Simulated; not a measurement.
# Simulated STM of Mo2CCl2 MXene, 2 layers, AB, part 2 of 3

Aim: Tersoff-Hamann images and vacuum spectra of Mo2CCl2 MXene, 2 layers, AB.

Plane-wave DFT, LDA, built-in PAW (the session's first sound run).

So far. Step 2 (Relaxing the slab): The lattice constant a goes from 3.025 to 3.297 Å.

**3. Band densities for the images**

This step: plane-wave DFT, LDA, built-in PAW; Tersoff-Hamann images.

In the Tersoff-Hamann model the current follows the density of the states between the Fermi level and the bias, at the tip's place. That density is a faint tail, so the mesh is dense, empty bands are added and converged tightly, and narrow windows give the spectrum.

The cell differs from the one that the last finished run ended in (c 59.994 → 31.038 Å).

input.yaml

```yaml
crystal:
  lattice:
    - [3.2970034931, 0.0, 0.0]
    - [-1.6485017466, 2.8552887814, 0.0]
    - [0.0, 0.0, 31.0376206245]
  atoms:
    - { symbol: Cl, position: [0.3333333333, 0.6666666667, 0.2738611991] }
    - { symbol: Mo, position: [0.6666666667, 0.3333333333, 0.3296425821] }
    - { symbol: C, position: [0.0, 0.0, 0.3594421551] }
    - { symbol: Mo, position: [0.3333333333, 0.6666666667, 0.3893071105] }
    - { symbol: Cl, position: [0.6666666667, 0.3333333333, 0.4450944476] }
    - { symbol: Cl, position: [0.6666666667, 0.3333333333, 0.5549055524] }
    - { symbol: Mo, position: [0.0, 0.0, 0.6106928895] }
    - { symbol: C, position: [0.3333333333, 0.6666666667, 0.6405578449] }
    - { symbol: Mo, position: [0.6666666667, 0.3333333333, 0.6703574179] }
    - { symbol: Cl, position: [0.0, 0.0, 0.7261388009] }
kpoints:
  mp_grid: { grid: [24, 24, 1] }
hamiltonian:
  xc: lda
scf:
  occupations: { method: fermi_dirac, width: 0.05 }
  convergence: { dr2_threshold: 1.0e-09 }
  n_extra_bands: 18
efield:
  axis: 3
  dipole_correction: true
  ramp_position: 0.97
  ramp_width: 0.06
output:
  band_densities:
    - { e_range: [-0.8, 0] }
    - { e_range: [-2.0, 0] }
    - { e_range: [-3.0, 0] }
    - { e_range: [0, 0.8] }
    - { e_range: [0, 2.0] }
    - { e_range: [0, 3.0] }
    - { e_range: [-3.0, -2.8] }
    - { e_range: [-2.8, -2.6] }
    - { e_range: [-2.6, -2.4] }
    - { e_range: [-2.4, -2.2] }
    - { e_range: [-2.2, -2.0] }
    - { e_range: [-2.0, -1.8] }
    - { e_range: [-1.8, -1.6] }
    - { e_range: [-1.6, -1.4] }
    - { e_range: [-1.4, -1.2] }
    - { e_range: [-1.2, -1.0] }
    - { e_range: [-1.0, -0.8] }
    - { e_range: [-0.8, -0.6] }
    - { e_range: [-0.6, -0.4] }
    - { e_range: [-0.4, -0.2] }
    - { e_range: [-0.2, 0.0] }
    - { e_range: [0.0, 0.2] }
    - { e_range: [0.2, 0.4] }
    - { e_range: [0.4, 0.6] }
    - { e_range: [0.6, 0.8] }
    - { e_range: [0.8, 1.0] }
    - { e_range: [1.0, 1.2] }
    - { e_range: [1.2, 1.4] }
    - { e_range: [1.4, 1.6] }
    - { e_range: [1.6, 1.8] }
    - { e_range: [1.8, 2.0] }
    - { e_range: [2.0, 2.2] }
    - { e_range: [2.2, 2.4] }
    - { e_range: [2.4, 2.6] }
    - { e_range: [2.6, 2.8] }
    - { e_range: [2.8, 3.0] }
  band_residual_tolerance: 0.0001
  dos: { projected: true, e_range: [-5, 4] }
  write_potential: true
  write_density: true
  volumetric_format: npy
```

The run is started by

```bash
> dft run input.yaml --threads 2 --pin off --max-ram 3072MiB --backend cpu --events-out ev --progress --plain --runs-dir out
```

Numbers of over 12 decimals in the logs are rounded to 6 here.

Output:

```text
[...]
Crystal: 10 atoms, lattice volume = 292.185 Å³
Basis set: ecut = 420 eV, 5827 PW (Γ)
Bands: 64, of which v1, the nominal top of the filled ones, is band 46 counted from 1 (45 counted from 0)
Symmetry: 6 space group operations
k-points: 61 of 576 (time reversal used)
[...]
SCF iter   1: F=—  HF=-24038.713743 eV  |F-HF|=—  |Δ(HF+E_count)|=         —  Δρ=1.31e-2  dr2=1.55e0  ethr=1.77e-3  p=0.000 e·Å  D=1.59e-13 V/Å  ΔV_dip=-0.00 eV  dr2_dipole=2.40e-11  V_vac-E_F(+/−)=5.84/5.85 eV  ⟨swp⟩=8.5  Hψ=20455  notcnv=0  defer=167
efield: sawtooth ramp at fractional position 0.9700 (set: `efield.ramp_position`, or a place that a band, a saddle search or an elastic batch's reference lends), width 0.0600; the density the first Hamiltonian is built on has a dipole p = 0.000 e·Å; the dipole correction subtracts the counter field D = 1.59e-13 V/Å, which shifts the + side's vacuum level by -0.00 eV against the − side's; the planar-averaged density in the ramp window peaks in size at 2.5e-5 e/Å³
[...]
SCF iter   2: F=—  HF=-24038.807460 eV  |F-HF|=—  |Δ(HF+E_count)|=   9.37e-2  Δρ=1.25e-2  dr2=2.59e0  ethr=1.68e-3  p=-0.000 e·Å  D=-6.23e-5 V/Å  ΔV_dip=0.00 eV  dr2_dipole=3.59e-6  V_vac-E_F(+/−)=3.46/3.46 eV  ⟨swp⟩=3.0  Hψ=6986  notcnv=0  defer=484
[...]
SCF iter  10: F=-24038.476141 eV  HF=-24038.476141 eV  |F-HF|=1.02e-10  |Δ(HF+E_count)|=   3.59e-9  Δρ=2.53e-7  dr2=2.22e-10  ethr=1.09e-12  p=-0.000 e·Å  D=-4.63e-9 V/Å  ΔV_dip=0.00 eV  dr2_dipole=1.59e-12  V_vac-E_F(+/−)=4.49/4.49 eV  ⟨swp⟩=19.8  Hψ=18407  notcnv=0
SCF 1 converged in 10 iterations: F = -24038.476141 eV  dr2 = 2.22e-10
[...]
SCF converged after 10 iterations
Free energy (F): -24038.476141 eV
[...]
Internal energy: -24038.441777 eV  (E = F + TS)
E sigma→0 (E₀):  -24038.458959 eV
Entropy (-TS):   -0.034365 eV (-3.436 meV/atom)
Fermi energy:    4.841068 eV
Dipole field:    D = 0.000001 V/Å  (p = 0.000002 e·Å, saw-weighted, corrected)
Work function:   Φ+ = 4.4931 eV   Φ− = 4.4932 eV
Levels:          The Fermi level and band energies are counted from a zero that moves with the ramp; work functions are not
[...]
--- Band table (eV; the first three rows and the last of 61) ---
  k-point 0: bands = [... 42 lower, 1.6927, 1.6927, 4.6472, 4.6560, 5.3734, 5.3734, 5.3960, 5.3960, ... 14 higher]
  k-point 1: bands = [... 42 lower, 1.8730, 1.8876, 4.6341, 4.6432, 5.2902, 5.3179, 5.3761, 5.3988, ... 14 higher]
  k-point 2: bands = [... 42 lower, 2.0752, 2.0900, 4.5858, 4.5967, 5.1265, 5.1752, 5.3833, 5.4064, ... 14 higher]
  k-point 60: bands = [... 42 lower, 3.0707, 3.1534, 3.1534, 3.2307, 5.8102, 5.8456, 5.8456, 5.8825, ... 14 higher]
--- Band densities, each state counted as filled ---
  window                                       electrons  max residual (eV)  cut levels
  e_range: [-0.8, 0]                            3.663194             6.8e-6           0
  e_range: [-2, 0]                              6.538194             6.8e-6           0
  e_range: [-3, 0]                              9.746528             6.8e-6           0
  e_range: [0, 0.8]                             6.857639             4.4e-5           0
  e_range: [0, 2]                              14.430556             4.4e-5           0
  e_range: [0, 3]                              17.638889             4.4e-5           0
  e_range: [-3, -2.8]                           1.104167             3.8e-6           0
  e_range: [-2.8, -2.6]                         0.541667             3.5e-6           0
  e_range: [-2.6, -2.4]                         0.375000             3.8e-6           0
  e_range: [-2.4, -2.2]                         0.458333             3.6e-6           0
  e_range: [-2.2, -2]                           0.729167             3.6e-6           0
  e_range: [-2, -1.8]                           0.597222             3.8e-6           0
  e_range: [-1.8, -1.6]                         0.611111             3.2e-6           0
  e_range: [-1.6, -1.4]                         0.375000             3.6e-6           0
  e_range: [-1.4, -1.2]                         0.479167             3.0e-6           0
  e_range: [-1.2, -1]                           0.312500             3.5e-6           0
  e_range: [-1, -0.8]                           0.500000             3.1e-6           0
  e_range: [-0.8, -0.6]                         0.270833             3.6e-6           0
  e_range: [-0.6, -0.4]                         0.875000             3.8e-6           0
  e_range: [-0.4, -0.2]                         1.604167             3.8e-6           0
  e_range: [-0.2, 0]                            0.913194             6.8e-6           0
  e_range: [0, 0.2]                             0.906250             3.5e-5           0
  e_range: [0.2, 0.4]                           0.625000             4.1e-5           0
  e_range: [0.4, 0.6]                           3.201389             4.4e-5           0
  e_range: [0.6, 0.8]                           2.125000             3.3e-5           0
  e_range: [0.8, 1]                             1.097222             3.3e-5           0
  e_range: [1, 1.2]                             0.451389             1.9e-5           0
  e_range: [1.2, 1.4]                           0.708333             2.7e-5           0
  e_range: [1.4, 1.6]                           1.534722             3.4e-5           0
  e_range: [1.6, 1.8]                           1.958333             3.2e-5           0
  e_range: [1.8, 2]                             1.822917             2.8e-5           0
  e_range: [2, 2.2]                             1.156250             2.7e-5           0
  e_range: [2.2, 2.4]                           0.416667             3.4e-5           0
  e_range: [2.4, 2.6]                           0.354167             3.3e-5           0
  e_range: [2.6, 2.8]                           0.604167             3.2e-5           0
  e_range: [2.8, 3]                             0.677083             3.4e-5           0
```

The job ended after 2 min (2 threads of AMD EPYC 7R43, shared host; peak memory 1.4 GiB).

Numbers from this step:

```yaml
energy_at_zero_smearing: -24038.4590 eV
work_function_upper_face: 4.493 eV
dipole_along_the_normal: 2.26e-6 e·Å
decay_constant_at_minus_0p8_v: 1.274 Å⁻¹
decay_constant_at_minus_2_v: 1.307 Å⁻¹
decay_constant_at_minus_3_v: 1.340 Å⁻¹
decay_constant_at_plus_0p8_v: 1.180 Å⁻¹
decay_constant_at_plus_2_v: 1.147 Å⁻¹
decay_constant_at_plus_3_v: 1.030 Å⁻¹
```

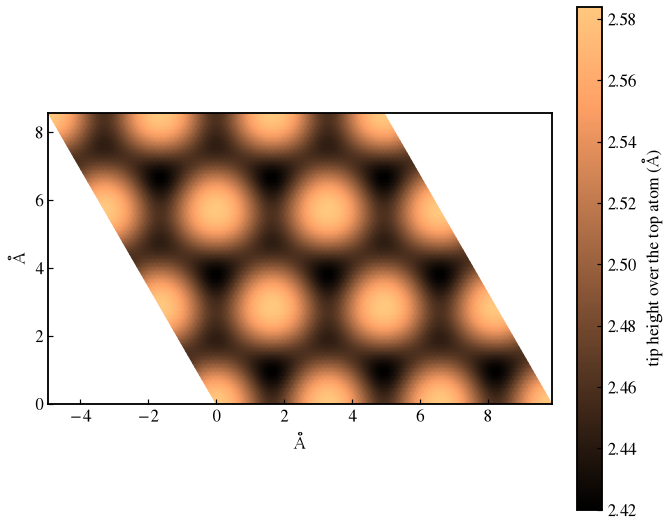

Tip height over the top atom over a1 and a2. Constant current at the density 2.417e-04 e/Å^3, sample bias +0.8 V. The cell is repeated, with its origin at the lower left corner.

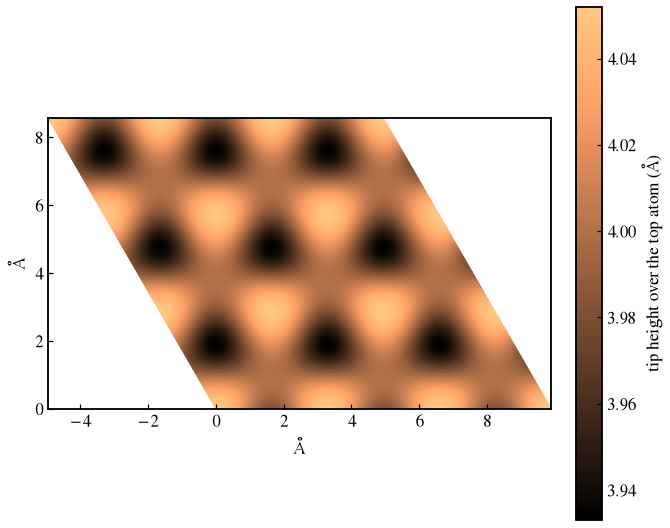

Tip height over the top atom over a1 and a2. Constant current at the density 2.668e-05 e/Å^3, sample bias +3 V. The cell is repeated, with its origin at the lower left corner.

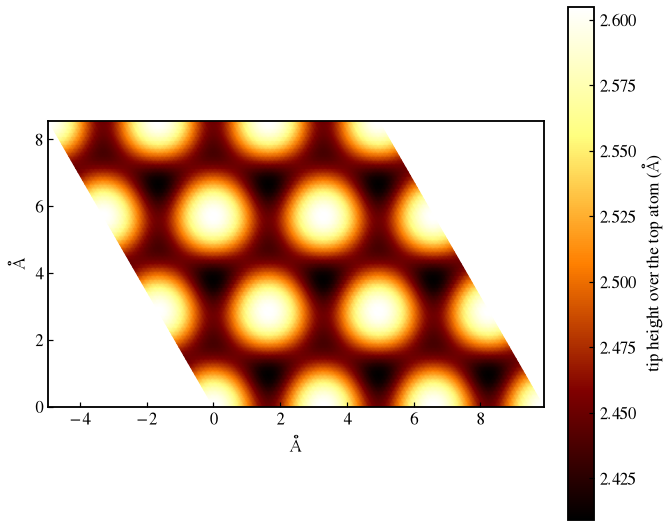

Tip height over the top atom over a1 and a2. Constant current at the density 7.629e-05 e/Å^3, sample bias -0.8 V. The cell is repeated, with its origin at the lower left corner.

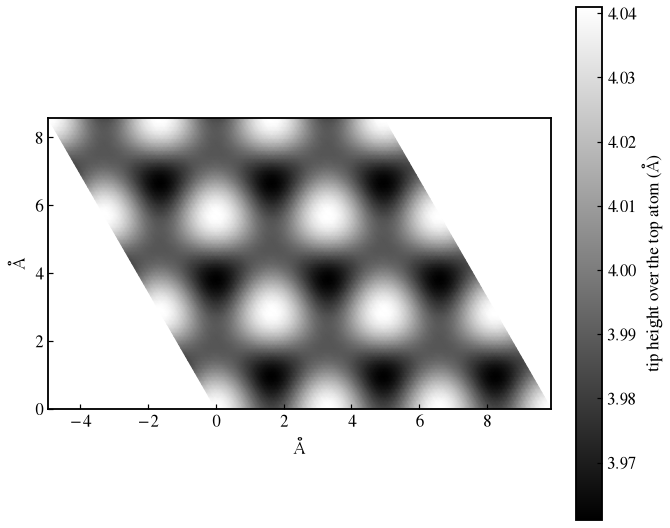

Tip height over the top atom over a1 and a2. Constant current at the density 2.221e-06 e/Å^3, sample bias -3 V. The cell is repeated, with its origin at the lower left corner.

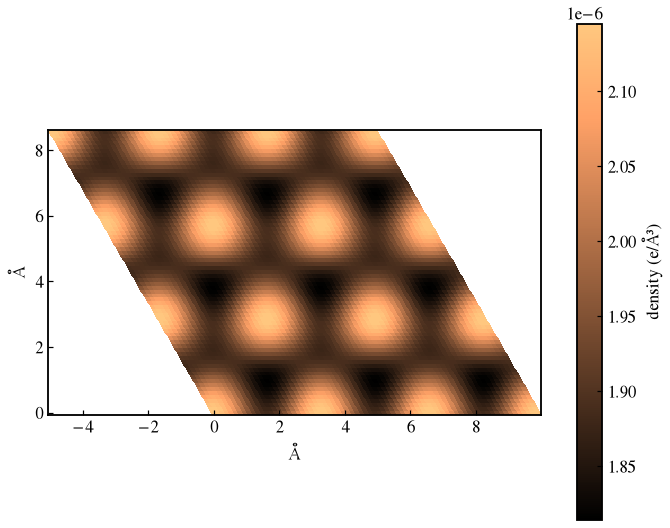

Density over a1 and a2. Constant height 4 Å over the top atom, sample bias -2 V. The cell is repeated, with its origin at the lower left corner.

The local density of states 4 A over the top atom by energy, zero at the Fermi level; values in e/(Å³ eV):

```
energy (eV)  mean over the cell  over Cl (atom 10)  over Mo (atom 9)
      -2.90              6.3e-7             7.4e-7            5.0e-7
      -2.50              1.1e-7             1.6e-7            7.2e-8
      -2.30              1.4e-7             1.9e-7            9.4e-8
      -1.90              2.4e-7             2.4e-7            1.7e-7
      -1.50              1.7e-7             2.1e-7            1.3e-7
      -1.10              9.1e-8             1.4e-7            7.3e-8
      -0.90              1.0e-7             2.3e-7            3.2e-8
      -0.50              3.3e-6             3.4e-6            3.2e-6
      -0.10              8.4e-7             9.7e-7            7.2e-7
       0.10              1.4e-5             1.4e-5            1.4e-5
       0.50              1.1e-5             1.2e-5            1.1e-5
       0.90              1.4e-6             2.0e-6            7.7e-7
       1.10              7.9e-7             8.0e-7            7.9e-7
       1.50              7.4e-6             7.8e-6            7.5e-6
       1.90              8.3e-6             9.0e-6            8.7e-6
       2.30              8.3e-6             1.0e-5            8.5e-6
       2.50              9.1e-6             1.1e-5            9.3e-6
       2.90              2.5e-5             2.9e-5            2.5e-5
```

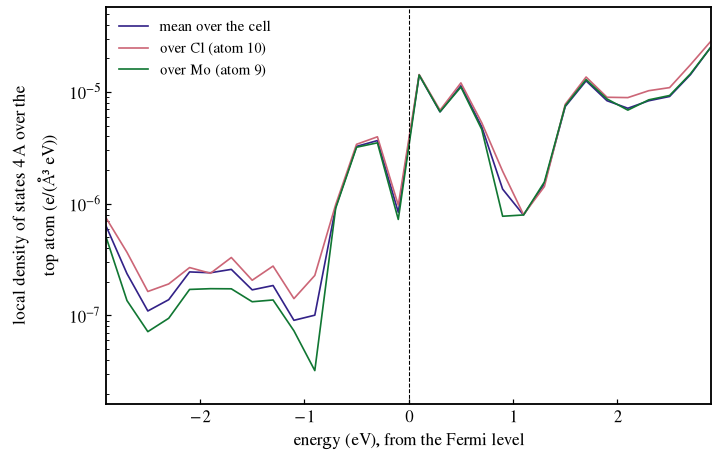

Local density of states 4 A over the top atom against energy.

States from 0 to 0.8 eV. Planar mean of the window's density against height over the top atom:

```
height over the top atom (Å)  planar mean of the window's density (e/Å³)
                        1.50                                     0.00215
                        1.75                                     0.00126
                        2.00                                      7.3e-4
                        2.25                                      4.2e-4
                        2.50                                      2.4e-4
                        2.75                                      1.4e-4
                        3.00                                      7.7e-5
                        3.25                                      4.3e-5
                        3.50                                      2.4e-5
                        3.75                                      1.3e-5
                        4.00                                      7.4e-6
                        4.25                                      4.1e-6
                        4.50                                      2.3e-6
                        4.75                                      1.3e-6
                        5.00                                      6.9e-7
                        5.25                                      3.8e-7
                        5.50                                      2.1e-7
                        5.75                                      1.2e-7
                        6.00                                      6.6e-8
                        6.25                                      3.6e-8
                        6.50                                      2.0e-8
                        6.75                                      1.1e-8
                        7.00                                      6.3e-9
```

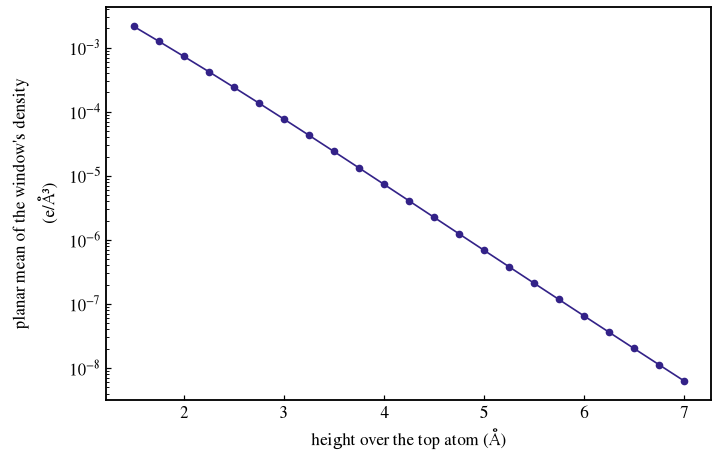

Planar mean of the window's density, plotted against height over the top atom.

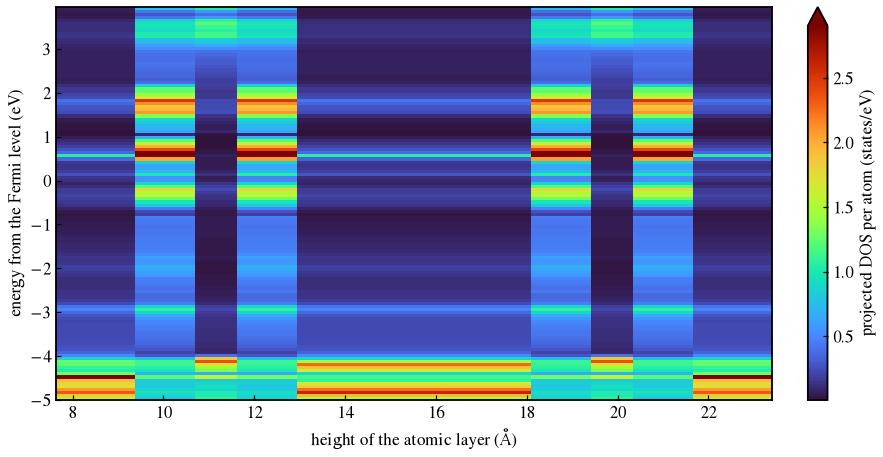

Projected DOS per atom over height of the atomic layer and energy from the Fermi level. Layers: Cl Mo C Mo Cl Cl Mo C Mo Cl from below.

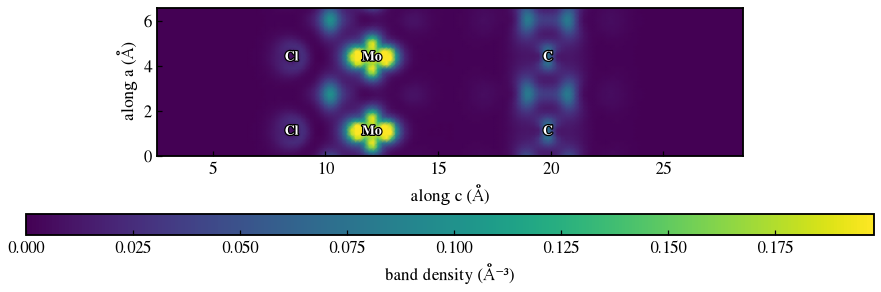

Band density in the ca plane at fractional y = 0.667, with atoms of Cl and Mo and C within 0.2 Å of it. The far vacuum is left out of the map.

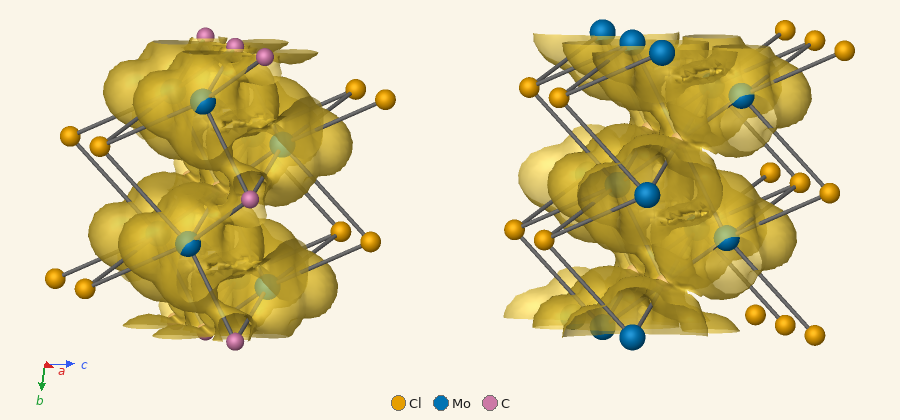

Surface of band density = 0.034 Å⁻³, which holds about 70 % of the integral of its size. 2×2×1 cells are drawn. Bonds to atoms that aren't drawn are left out.

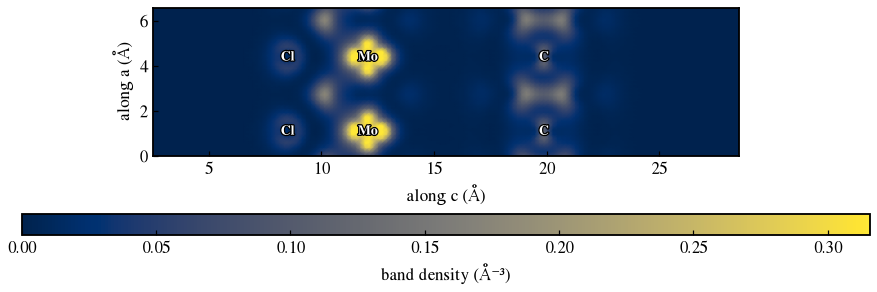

Band density in the ca plane at fractional y = 0.667, with atoms of Cl and Mo and C within 0.2 Å of it. The far vacuum is left out of the map.

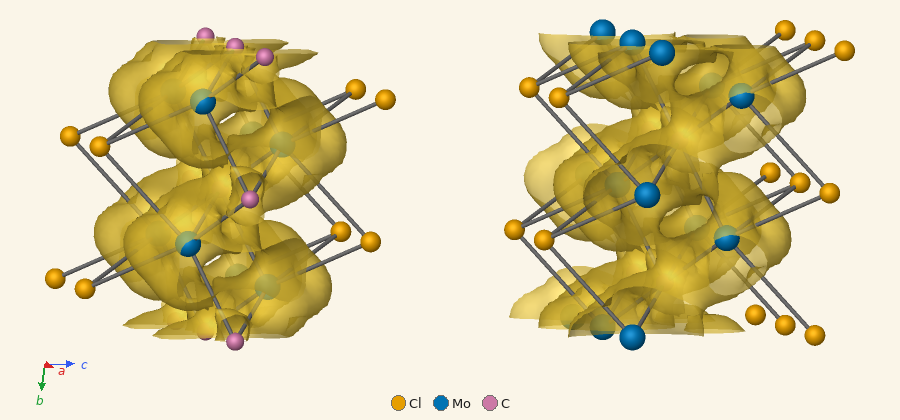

Surface of band density = 0.059 Å⁻³, which holds about 70 % of the integral of its size. 2×2×1 cells are drawn. Bonds to atoms that aren't drawn are left out.

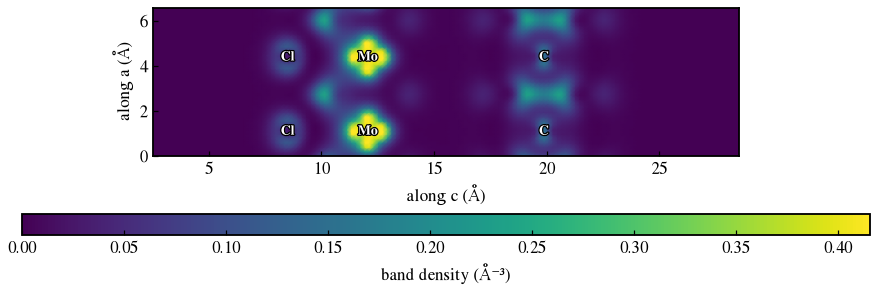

Band density in the ca plane at fractional y = 0.667, with atoms of Cl and Mo and C within 0.2 Å of it. The far vacuum is left out of the map.

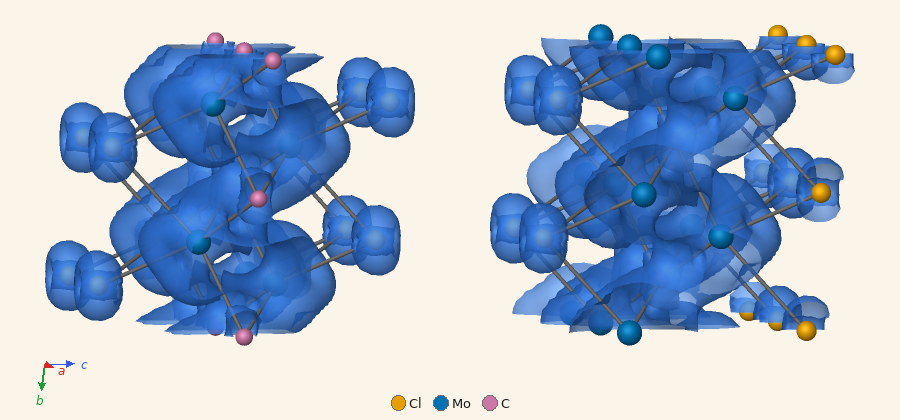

Surface of band density = 0.085 Å⁻³, which holds about 70 % of the integral of its size. 2×2×1 cells are drawn. Bonds to atoms that aren't drawn are left out.

By hand: a state at energy E under a flat barrier decays with κ = 0.512 √(barrier in eV) Å⁻¹. For the window at +0.8 V the mean barrier is 4.49 − (+0.40) = 4.09 eV, so κ = 1.04 Å⁻¹ for states at the zone centre; the fit gives 1.18 Å⁻¹. It is larger, as for states with momentum along the surface, which decay faster.

Over the biases and setpoints the corrugation runs from 0.030 to 0.32 Å.

(Continued in part 3 of 3.)

[Logs are printed without paths, hosts, clocks, repeated set-up lines and the standing remarks that a program may print on its own settings, such as how far it seeks lower states.]

[Hosts, paths, dates, database ids (printed as entryN), source tags and the programs' standing remarks are cut or masked in the printed files.]
